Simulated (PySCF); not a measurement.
**NMR shielding calculation of Ga$_{2}$H$_{3}$BrCl$_{2}$**

System: Ga$_{2}$H$_{3}$BrCl$_{2}$.
Method: GIAO revPBE/pcSseg-1 NMR shielding, non-relativistic, gas phase (PySCF 2.14.0).

The geometry comes from this level: GFN2-xTB. It belongs to a series of runs on one base structure; here: revPBE/pcSseg-1; grid level 4. Figures and captions count atoms from 1; the log counts them from 0 in places.

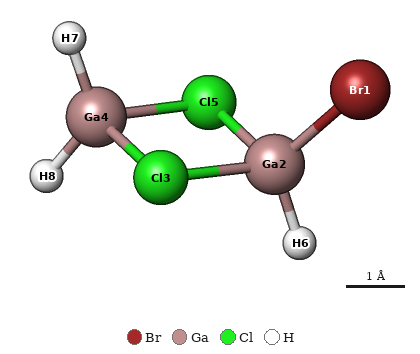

Figure 1. The structure as given in the input (ball-and-stick view, seen at a tilt; atoms are numbered from 1 in the order of the input). Sticks mark near contacts. Bond lengths as drawn: Br–Ga 2.26 Å, Cl–Ga 2.29 to 2.30 Å and Ga–H 1.54 to 1.55 Å.

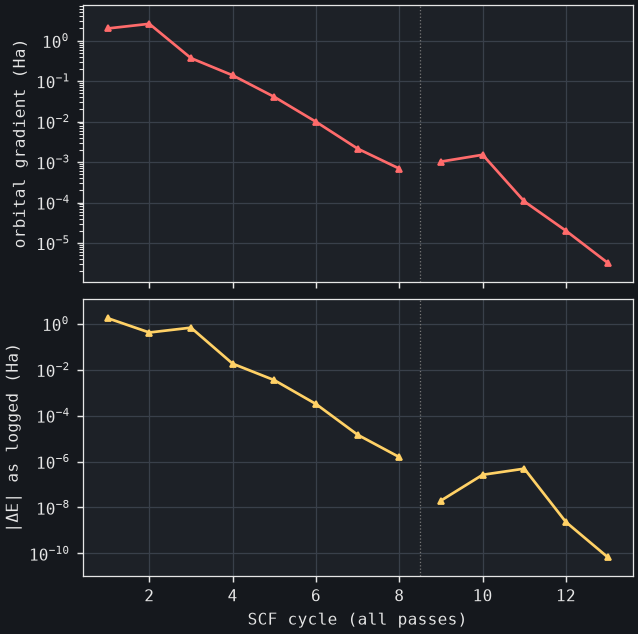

Figure 2. Convergence of the self-consistent field: orbital gradient and size of the energy change against the SCF cycle. The dotted line marks the change from a coarse to the final integration grid. The first 8 cycles use a coarse grid, the final grid takes over at cycle 9, and the field converges after 13 cycles in all.

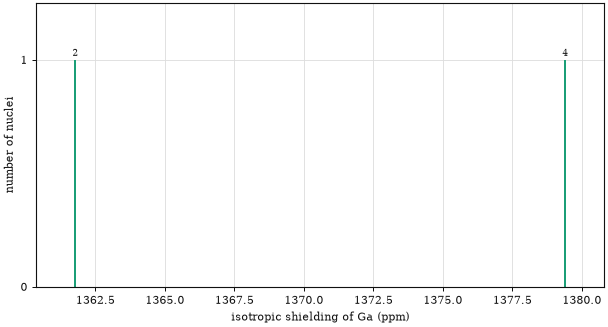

Figure 3. Isotropic shieldings of the gallium nuclei in this fixed geometry, labelled by atom number; shielding grows to the right, so chemical shift grows to the left. The least shielded is Ga2 (1361.8 ppm), the most shielded Ga4 (1379.4 ppm).

The input and output of the run follow.

The input:
```
{"job": {"kind": "nmr", "xc": "revPBE", "basis": "pcSseg-1", "pop": false, "grid": 4}, "charge": 0, "multiplicity": 1}
Br     3.241433     0.863411     0.363848
Ga     1.493850    -0.470344    -0.160343
Cl    -0.107231    -0.588883     1.488425
Ga    -1.653758     0.397653     0.123575
Cl    -0.067322     0.539582    -1.516867
H      1.766729    -1.887983    -0.687533
H     -1.960698     1.815958     0.651302
H     -2.703945    -0.659981    -0.286974
```

The first line tells a small driver script what to run in PySCF; the rest is the geometry in Å.

Run as:
```bash
OMP_NUM_THREADS=1 python <driver script> task.json out
```

What the program printed:
```
coarse grid: 42216 points
cycle   1  E = -7344.5839755054  dE = -1.744e+00  |g| = 2.002e+00  |ddm| = 3.198e+00
cycle   2  E = -7344.1702019130  dE =  4.138e-01  |g| = 2.609e+00  |ddm| = 2.444e+00
cycle   3  E = -7344.8427373119  dE = -6.725e-01  |g| = 3.702e-01  |ddm| = 1.868e+00
cycle   4  E = -7344.8609185391  dE = -1.818e-02  |g| = 1.392e-01  |ddm| = 4.115e-01
cycle   5  E = -7344.8644045604  dE = -3.486e-03  |g| = 4.077e-02  |ddm| = 1.726e-01
cycle   6  E = -7344.8647231925  dE = -3.186e-04  |g| = 9.884e-03  |ddm| = 4.225e-02
cycle   7  E = -7344.8647378157  dE = -1.462e-05  |g| = 2.145e-03  |ddm| = 1.047e-02
cycle   8  E = -7344.8647393738  dE = -1.558e-06  |g| = 6.890e-04  |ddm| = 3.974e-03
final grid: 195448 points
cycle   9  E = -7344.8647166325  dE =  1.990e-08  |g| = 1.027e-03  |ddm| = 2.361e-03
cycle  10  E = -7344.8647163674  dE =  2.651e-07  |g| = 1.514e-03  |ddm| = 2.850e-03
cycle  11  E = -7344.8647168568  dE = -4.895e-07  |g| = 1.064e-04  |ddm| = 1.759e-03
cycle  12  E = -7344.8647168592  dE = -2.312e-09  |g| = 2.003e-05  |ddm| = 1.156e-04
cycle  13  E = -7344.8647168592  dE = -6.912e-11  |g| = 3.246e-06  |ddm| = 1.631e-05
converged SCF energy = -7344.8647168592

GIAO shielding tensors (ppm)
atom      isotropic    diamagn.    paramagn.     s11        s22        s33       span
  0 Br    2445.197    3124.822    -679.625   2153.569   2410.324   2771.697    618.127
  1 Ga    1361.780    2635.769   -1273.989   1195.072   1220.673   1669.595    474.523
  2 Cl     857.127    1149.435    -292.308    661.671    881.128   1028.581    366.910
  3 Ga    1379.403    2636.094   -1256.691   1209.505   1274.391   1654.312    444.807
  4 Cl     857.151    1149.427    -292.277    661.683    881.135   1028.633    366.950
  5 H       25.668      26.706      -1.037     17.991     20.400     38.614     20.624
  6 H       26.217      27.481      -1.264     20.032     20.790     37.828     17.796
  7 H       26.201      27.433      -1.232     20.171     20.398     38.034     17.863
```

Summary:

```tsv
quantity	value
outcome	converged
total energy	−7344.864717 hartree
HOMO	−7.19 eV
LUMO	−1.77 eV
dipole moment	1.26 D
isotropic shielding, Br	2445.2 ppm
isotropic shielding, Ga	1361.8 to 1379.4 ppm
isotropic shielding, Cl	857.1 ppm
isotropic shielding, H	25.7 to 26.2 ppm
hardware	1 CPU thread, shared host
wall time	32 s
peak memory	0.82 GiB
```

Notes:

Settings chosen away from the usual ones: revPBE/pcSseg-1; grid level 4. Spin–orbit coupling is left out, which matters for the heavy atoms.

Hardware used: one thread of Arm Neoverse V2. The machine was shared with other jobs.
